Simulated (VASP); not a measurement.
## SiO2 (Stishovite): excitons from the Bethe-Salpeter equation

Aim: the optical spectrum of SiO2 (Stishovite) with the electron-hole interaction. The cell is of the rutile type, one of the forms listed for this formula. The start is a cell from a database of measured crystal structures.

Calculated with VASP 6.6.1; PBE; plane waves and PAW (Si_GW, O_GW), in the first sound run; inputs show where later runs differ.

### 1. The starting structure

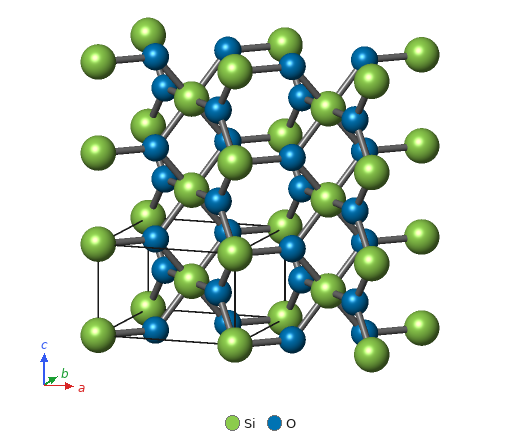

The starting structure, seen slightly off an axis (silicon green, oxygen blue). 2×1×3 cells are drawn. Some periodic images of atoms are drawn too.

### 2. Ground state

The orbitals come from a self-consistent PBE run with a tight EDIFF and a narrow smearing. KPOINTS_OPT adds the bands along a path, which shows whether the mesh holds the band edges.

INCAR reads:

```
SYSTEM = SiO2
PREC = Accurate
ENCUT = 440
EDIFF = 1E-08
NELM = 100
ISMEAR = 0
SIGMA = 0.01
LREAL = .FALSE.
ALGO = Normal
GGA = PE
NBANDS = 22
LORBIT = 11
LWAVE = .TRUE.
LCHARG = .FALSE.
KPAR = 8
```

POSCAR reads:

```
SiO2
1.0
    4.1773000000      0.0000000000      0.0000000000
    0.0000000000      4.1773000000      0.0000000000
    0.0000000000      0.0000000000      2.6652000000
Si O
2 4
Direct
    0.0000000000      0.0000000000      0.0000000000
    0.5000000000      0.5000000000      0.5000000000
    0.3059000000      0.3059000000      0.0000000000
    0.1941000000      0.8059000000      0.5000000000
    0.6941000000      0.6941000000      0.0000000000
    0.8059000000      0.1941000000      0.5000000000
```

KPOINTS reads:

```
Automatic mesh
0
Gamma
6 6 8
0 0 0
```

KPOINTS_OPT reads:

```
Line mode
12
Line-mode
Reciprocal
  0.00000000   0.00000000   0.00000000 GAMMA
  0.00000000   0.50000000   0.00000000 X

  0.00000000   0.50000000   0.00000000 X
  0.50000000   0.50000000   0.00000000 M

  0.50000000   0.50000000   0.00000000 M
  0.00000000   0.00000000   0.00000000 GAMMA

  0.00000000   0.00000000   0.00000000 GAMMA
  0.00000000   0.00000000   0.50000000 Z

  0.00000000   0.00000000   0.50000000 Z
  0.00000000   0.50000000   0.50000000 R

  0.00000000   0.50000000   0.50000000 R
  0.50000000   0.50000000   0.50000000 A

  0.50000000   0.50000000   0.50000000 A
  0.00000000   0.00000000   0.50000000 Z

  0.00000000   0.50000000   0.00000000 X
  0.00000000   0.50000000   0.50000000 R

  0.50000000   0.50000000   0.00000000 M
  0.50000000   0.50000000   0.50000000 A
```

The projector-augmented-wave data sets are Si_GW and O_GW (PBE family, release 64).

The run is started by

```sh
mpirun -np 8 vasp_std
```

Log:

```text
[banner, memory and clock lines left out]
running    8 mpi-ranks, on    1 nodes
 distrk:  each k-point on    1 cores,    8 groups
 distr:  one band on    1 cores,    1 groups

 POSCAR found type information on POSCAR SiO
 POSCAR found :  2 types and       6 ions
|                                                                             |
|           W    W    AA    RRRRR   N    N  II  N    N   GGGG   !!!           |
|           W    W   A  A   R    R  NN   N  II  NN   N  G    G  !!!           |
|           W    W  A    A  R    R  N N  N  II  N N  N  G       !!!           |
|           W WW W  AAAAAA  RRRRR   N  N N  II  N  N N  G  GGG   !            |
|           WW  WW  A    A  R   R   N   NN  II  N   NN  G    G                |
|           W    W  A    A  R    R  N    N  II  N    N   GGGG   !!!           |
|                                                                             |
|     For optimal performance we recommend to set                             |
|       NCORE = 2 up to number-of-cores-per-socket                            |
|     NCORE specifies how many cores store one orbital (NPAR=cpu/NCORE).      |
|     This setting can greatly improve the performance of VASP for DFT.       |
|     The default, NCORE=1 might be grossly inefficient on modern             |
|     multi-core architectures or massively parallel machines. Do your        |
|     Unfortunately you need to use the default for GW and RPA                |
|     calculations (for HF NCORE is supported but not extensively tested      |
|     yet).                                                                   |
|                                                                             |

 LDA part: xc-table for (Slater+PW92), standard interpolation
 POSCAR, INCAR and KPOINTS ok, starting setup
 FFT: planning ... GRIDC
 FFT: planning ... GRID_SOFT
 FFT: planning ... GRID
 WAVECAR not read
 entering main loop
       N       E                     dE             d eps       ncg     rms          rms(c)
DAV:   1     0.244011296920E+03    0.24401E+03   -0.16929E+04  2658   0.141E+03
DAV:   2    -0.360854070415E+02   -0.28010E+03   -0.26007E+03  3112   0.532E+02
DAV:   3    -0.504494581840E+02   -0.14364E+02   -0.14228E+02  3032   0.111E+02
DAV:   4    -0.509388208207E+02   -0.48936E+00   -0.48815E+00  3246   0.244E+01
DAV:   5    -0.509640066233E+02   -0.25186E-01   -0.25181E-01  3222   0.450E+00    0.134E+01
DAV:   6    -0.462843258741E+02    0.46797E+01   -0.16173E+01  3600   0.441E+01    0.388E+00
DAV:   7    -0.462675200790E+02    0.16806E-01   -0.52712E-01  3132   0.585E+00    0.253E+00
DAV:   8    -0.462736261831E+02   -0.61061E-02   -0.79440E-02  3090   0.448E+00    0.348E-01
DAV:   9    -0.462722747539E+02    0.13514E-02   -0.14538E-02  3572   0.144E+00    0.858E-02
DAV:  10    -0.462724508050E+02   -0.17605E-03   -0.73262E-04  3274   0.256E-01    0.262E-02
DAV:  11    -0.462724471630E+02    0.36419E-05   -0.62724E-05  3312   0.860E-02    0.705E-03
DAV:  12    -0.462724474792E+02   -0.31618E-06   -0.57542E-06  3466   0.255E-02    0.498E-03
DAV:  13    -0.462724470591E+02    0.42006E-06   -0.13581E-06  3706   0.139E-02    0.121E-03
DAV:  14    -0.462724469850E+02    0.74147E-07   -0.12192E-07  3156   0.420E-03    0.303E-04
DAV:  15    -0.462724469861E+02   -0.11364E-08   -0.34890E-09  1952   0.764E-04
   1 F= -.46272447E+02 E0= -.46272447E+02  d E =-.272445E-29
 Start KPOINTS_OPT (optional k-point list driver)
k-point batch [1-50\108]
       N       E                     dE             ncg
DAV:   1     0.142705114990E+05   -0.12319E+05     2576
DAV:   2     0.242500178568E+03   -0.14028E+05     3180
DAV:   3    -0.559781995154E+03   -0.80228E+03     3056
DAV:   4    -0.590868345261E+03   -0.31086E+02     3280
DAV:   5    -0.592230875497E+03   -0.13625E+01     3310
DAV:   6    -0.592280444086E+03   -0.49569E-01     3466
DAV:   7    -0.592282392349E+03   -0.19483E-02     3294
DAV:   8    -0.592282471377E+03   -0.79029E-04     3338
DAV:   9    -0.592282474193E+03   -0.28159E-05     3100
DAV:  10    -0.592282474316E+03   -0.12264E-06     2266
DAV:  11    -0.592282474321E+03   -0.51984E-08     1970
[...]
k-point batch [101-108\108]
       N       E                     dE             ncg
DAV:   1     0.512543985869E+05   -0.76948E+04      416
DAV:   2     0.491230887649E+05   -0.21313E+04      482
DAV:   3     0.490131440586E+05   -0.10994E+03      464
DAV:   4     0.490081977118E+05   -0.49463E+01      562
DAV:   5     0.490081041895E+05   -0.93522E-01      462
DAV:   6     0.490080963064E+05   -0.78831E-02      616
DAV:   7     0.490080961506E+05   -0.15578E-03      454
DAV:   8     0.490080961434E+05   -0.72470E-05      592
DAV:   9     0.490080961432E+05   -0.15109E-06      436
DAV:  10     0.490080961432E+05   -0.80909E-08      360
 writing wavefunctions
```

Elapsed: 13 s, on 8 MPI ranks of Intel Xeon Platinum 8559C (Emerald Rapids), shared host; peak memory 1.6 GiB.

Lines that name or quote the potential files are left out of all logs, and their timing lines are given in words.

OUTCAR, selected parts (step 2):

```text
ion  position               nearest neighbor table
   1  0.000  0.000  0.000-   4 1.76   6 1.76   4 1.76   6 1.76   5 1.81   3 1.81
   2  0.500  0.500  0.500-   3 1.76   5 1.76   3 1.76   5 1.76   4 1.81   6 1.81
   3  0.306  0.306  0.000-   2 1.76   2 1.76   1 1.81
   4  0.194  0.806  0.500-   1 1.76   1 1.76   2 1.81
   5  0.694  0.694  0.000-   2 1.76   2 1.76   1 1.81
   6  0.806  0.194  0.500-   1 1.76   1 1.76   2 1.81

  LATTYP: Found a simple tetragonal cell.
 ALAT       =     4.1773000000
 C/A-ratio  =     0.6380197735

 Subroutine GETGRP returns: Found 16 space group operations
 (whereof  8 operations were pure point group operations)

The static configuration has the point symmetry D_2h.
 The point group associated with its full space group is D_4h.

 Found     50 irreducible k-points:

   k-points           NKPTS =     50   k-points in BZ     NKDIM =     50   number of bands    NBANDS=     22

   dimension x,y,z NGX =    30 NGY =   30 NGZ =   18
   dimension x,y,z NGXF=    60 NGYF=   60 NGZF=   36

   ENCUT  =  440.0 eV  32.34 Ry    5.69 a.u.   7.14  7.14  4.56*2*pi/ulx,y,z

   NELECT =      32.0000    total number of electrons

 k-points in reciprocal lattice and weights: Automatic mesh
   0.00000000  0.00000000  0.00000000       0.003
   0.16666667  0.00000000  0.00000000       0.014
   0.33333333  0.00000000  0.00000000       0.014
   0.50000000  0.00000000  0.00000000       0.007
   0.16666667  0.16666667  0.00000000       0.014
   0.33333333  0.16666667  0.00000000       0.028
   0.50000000  0.16666667  0.00000000       0.014
   0.33333333  0.33333333  0.00000000       0.014
   0.50000000  0.33333333  0.00000000       0.014
[...]
0.50000000  0.33333333  0.50000000       0.014
   0.50000000  0.50000000  0.50000000       0.003

 average (electrostatic) potential at core
       1 -64.8385       2 -64.8385       3 -67.0785       4 -67.0785       5 -67.0785
       6 -67.0785

 E-fermi :   8.0452

 k-point     1 :       0.0000    0.0000    0.0000
  band No.  band energies     occupation
    ...
     12       4.8089      2.00000
     13       5.4445      2.00000
     14       7.0848      2.00000
     15       7.0848      2.00000
     16       7.9696      2.00000
     17      13.5830      0.00000
     18      14.6766      0.00000
     19      16.4905      0.00000
     20      16.4905      0.00000
     21      19.0946      0.00000
    ...

 k-point     2 :       0.1667    0.0000    0.0000
  band No.  band energies     occupation
    ...
     12       4.8721      2.00000
     13       5.4827      2.00000
     14       6.4928      2.00000
     15       7.0356      2.00000
     16       7.7522      2.00000
     17      14.0230      0.00000
     18      14.9212      0.00000
     19      16.5541      0.00000
     20      16.5735      0.00000
     21      19.5252      0.00000
    ...

 k-point     3 :       0.3333    0.0000    0.0000
  band No.  band energies     occupation
    ...
     12       5.0432      2.00000
     13       5.1941      2.00000
     14       5.4358      2.00000
     15       6.9219      2.00000
     16       7.2368      2.00000
     17      14.9553      0.00000
     18      15.5222      0.00000
     19      16.7570      0.00000
     20      16.9322      0.00000
     21      19.3679      0.00000
    ...

  Total        1.5529914      1.5529914      2.2355710      0.0000000      0.0000000      0.0000000
  in kB       53.5005793     53.5005793     77.0154589      0.0000000      0.0000000      0.0000000
  external PRESSURE =      61.3388725 kB  Pullay stress =       0.0000000 kB

  energy-cutoff  :      440.00
  volume of cell :       46.51
      direct lattice vectors                 reciprocal lattice vectors
     4.177300000  0.000000000  0.000000000     0.239389079  0.000000000  0.000000000
     0.000000000  4.177300000  0.000000000     0.000000000  0.239389079  0.000000000
     0.000000000  0.000000000  2.665200000     0.000000000  0.000000000  0.375206363

 POSITION                                       TOTAL-FORCE (eV/Angst)
 -----------------------------------------------------------------------------------
      0.00000      0.00000      0.00000         0.000000     -0.000000      0.000000
      2.08865      2.08865      1.33260         0.000000     -0.000000      0.000000
      1.27784      1.27784      0.00000        -0.070706     -0.070706      0.000000
      0.81081      3.36649      1.33260         0.070706     -0.070706      0.000000
      2.89946      2.89946      0.00000         0.070706      0.070706      0.000000
      3.36649      0.81081      1.33260        -0.070706      0.070706      0.000000
 -----------------------------------------------------------------------------------
    total drift:                               -0.000000      0.000000     -0.000000

  FREE ENERGIE OF THE ION-ELECTRON SYSTEM (eV)
  ---------------------------------------------------
  free  energy   TOTEN  =       -46.2724469861 eV

  energy  without entropy=      -46.2724469861  energy(sigma->0) =      -46.27244699

 total charge
# of ion       s       p       d       tot
------------------------------------------
    1        0.564   0.846   0.436   1.846
    2        0.564   0.846   0.436   1.846
    3        1.523   3.647   0.000   5.171
    4        1.523   3.647   0.000   5.171
    5        1.523   3.647   0.000   5.171
    6        1.523   3.647   0.000   5.171
--------------------------------------------------
tot          7.221  16.283   0.871  24.376

[... 3 further parts left out ...]
```

This step gave:

```
free energy (TOTEN)               : -46.27 eV
Fermi energy                      : 8.045 eV
pressure                          : 6.134 GPa
least gap on mesh and path        : 5.613 eV
least direct gap on mesh and path : 5.613 eV
```

The highest empty bands on the path are converged less tightly, to about 0.1 eV. The electronic bands at the labelled points (eV, zero at the valence-band top; v1 is the highest filled band, c1 the lowest empty one):

```
    point     v4     v3     v2     v1    c1    c2     c3     c4
        Γ  -2.53  -0.88  -0.88   0.00  5.61  6.71   8.52   8.52
        X  -2.71  -2.71  -1.07  -1.07  7.75  7.75   9.10   9.10
        M  -2.68  -2.68  -2.29  -2.29  7.43  7.43  10.09  10.09
        Γ  -2.53  -0.88  -0.88   0.00  5.61  6.71   8.52   8.52
        Z  -3.08  -3.08  -2.69  -2.69  9.10  9.10  12.65  12.65
        R  -2.30  -2.30  -1.76  -1.76  8.79  8.79   9.88   9.88
        A  -1.77  -1.77  -1.56  -1.56  7.18  7.18  11.04  11.04
        Z  -3.08  -3.08  -2.69  -2.69  9.10  9.10  12.65  12.68
jump to X  -2.71  -2.71  -1.07  -1.07  7.75  7.75   9.10   9.10
        R  -2.30  -2.30  -1.76  -1.76  8.79  8.79   9.88   9.88
jump to M  -2.68  -2.68  -2.29  -2.29  7.43  7.43  10.09  10.09
        A  -1.77  -1.77  -1.56  -1.56  7.18  7.18  11.04  11.04
```

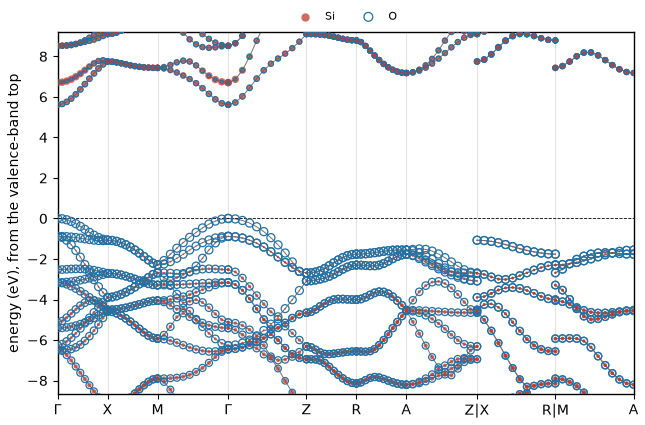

Electronic bands along the path; dots are coloured as in the legend, and their area grows with the weight.

The cell has a gap of 5.61 eV on mesh and path and a pressure of +6.1 GPa, which holds the misfit of the given cell and coordinates with this functional, and any error of cutoff, mesh and data sets. Forces of up to 0.100 eV/Å remain in these settings.

### 3. Empty bands

ALGO = Exact makes the empty bands from the converged ground state in one step. LOPTICS writes the k-derivatives of the orbitals (WAVEDER), which give the long-wavelength limit of the screening.

INCAR reads:

```
SYSTEM = SiO2
PREC = Accurate
ENCUT = 440
ISMEAR = 0
SIGMA = 0.01
LREAL = .FALSE.
GGA = PE
NBANDS = 112
ALGO = Exact
NELM = 1
LWAVE = .TRUE.
LCHARG = .FALSE.
LOPTICS = .TRUE.
NEDOS = 1000
CSHIFT = 0.1
```

POSCAR is that of step 2.

KPOINTS is that of step 2.

The run is started by

```sh
mpirun -np 8 vasp_std
```

Log:

```text
[banner, memory and clock lines left out]
running    8 mpi-ranks, on    1 nodes
 distrk:  each k-point on    8 cores,    1 groups
 distr:  one band on    1 cores,    8 groups

 POSCAR found type information on POSCAR SiO
 POSCAR found :  2 types and       6 ions
 [... a notice as in an earlier step ...]

 LDA part: xc-table for (Slater+PW92), standard interpolation
 found WAVECAR, reading the header
  number of bands has changed, file:    22 present:   112
  trying to continue reading WAVECAR, but it might fail
 POSCAR, INCAR and KPOINTS ok, starting setup
 FFT: planning ... GRIDC
 FFT: planning ... GRID_SOFT
 FFT: planning ... GRID
 reading WAVECAR
 random initialization beyond band           22
 the WAVECAR file was read successfully
 initial charge from wavefunction
 entering main loop
       N       E                     dE             d eps       ncg     rms          rms(c)
DIA:   1    -0.462724470021E+02   -0.46272E+02    0.00000E+00     0   0.000E+00
   1 F= -.46272447E+02 E0= -.46272447E+02  d E =-.579326E-31
 writing wavefunctions
 optical routines
 imaginary and real dielectric function
 recalculating local potential from charge density
 direction            1
 direction            2
 direction            3
```

Wall time 19 s (8 MPI ranks); peak memory 2.1 GiB.

OUTCAR, selected parts (step 3):

```text
 Found     50 irreducible k-points:

   k-points           NKPTS =     50   k-points in BZ     NKDIM =     50   number of bands    NBANDS=    112

   NELECT =      32.0000    total number of electrons

 E-fermi :   8.0478

 k-point     2 :       0.1667    0.0000    0.0000
  band No.  band energies     occupation
    ...
     12       4.8721      2.00000
     13       5.4828      2.00000
     14       6.4928      2.00000
     15       7.0356      2.00000
     16       7.7522      2.00000
     17      14.0230      0.00000
     18      14.9212      0.00000
     19      16.5541      0.00000
     20      16.5735      0.00000
     21      19.5252      0.00000
    ...

 k-point     3 :       0.3333    0.0000    0.0000
  band No.  band energies     occupation
    ...
     12       5.0432      2.00000
     13       5.1942      2.00000
     14       5.4358      2.00000
     15       6.9219      2.00000
     16       7.2368      2.00000
     17      14.9553      0.00000
     18      15.5222      0.00000
     19      16.7570      0.00000
     20      16.9322      0.00000
     21      19.3679      0.00000
    ...

  Total        1.5522312      1.5522312      2.2348569      0.0000000      0.0000000      0.0000000
  in kB       53.4743925     53.4743925     76.9908603      0.0000000      0.0000000      0.0000000
  external PRESSURE =      61.3132151 kB  Pullay stress =       0.0000000 kB

 POSITION                                       TOTAL-FORCE (eV/Angst)
 -----------------------------------------------------------------------------------
      0.00000      0.00000      0.00000         0.000000      0.000000      0.000000
      2.08865      2.08865      1.33260         0.000000      0.000000      0.000000
      1.27784      1.27784      0.00000        -0.070713     -0.070713      0.000000
      0.81081      3.36649      1.33260         0.070713     -0.070713      0.000000
      2.89946      2.89946      0.00000         0.070713      0.070713      0.000000
      3.36649      0.81081      1.33260        -0.070713      0.070713      0.000000
 -----------------------------------------------------------------------------------
    total drift:                               -0.000000      0.000000     -0.000000

  FREE ENERGIE OF THE ION-ELECTRON SYSTEM (eV)
  ---------------------------------------------------
  free  energy   TOTEN  =       -46.2724470021 eV

  energy  without entropy=      -46.2724470021  energy(sigma->0) =      -46.27244700

 plasma frequency squared (from intraband transitions) (eV^2)
  --------------------------------------------------------------------------------------
       0.000       0.000       0.000
      -0.000       0.000       0.000
       0.000       0.000       0.000

[... 10 parts as in an earlier step ...]

[... 3 further parts left out ...]
```

WAVECAR now holds 112 bands for 32 electrons. Its independent-particle dielectric tensor has xx, yy, zz = 3.4, 3.4, 3.6 on this mesh, which isn't tested for convergence in mesh or bands and lacks local fields.

[end of part 1 of 4]

[Lines on the potential files, build, host, timing and source positions are cut from VASP's logs without a mark.]

[Logs are printed without paths, hosts, clocks, repeated set-up lines and the standing remarks that a program may print on its own settings, such as how far it seeks lower states.]

[Hosts, paths, dates, database ids (printed as entryN), source tags and the programs' standing remarks are cut or masked in the printed files.]

[Pressures printed for these runs are not shown converged in the cutoff: they can be off by several GPa and have the wrong sign.]

[In band tables of VASP the shares of atoms and orbitals are scaled to a sum of 1 inside the atoms' spheres.]
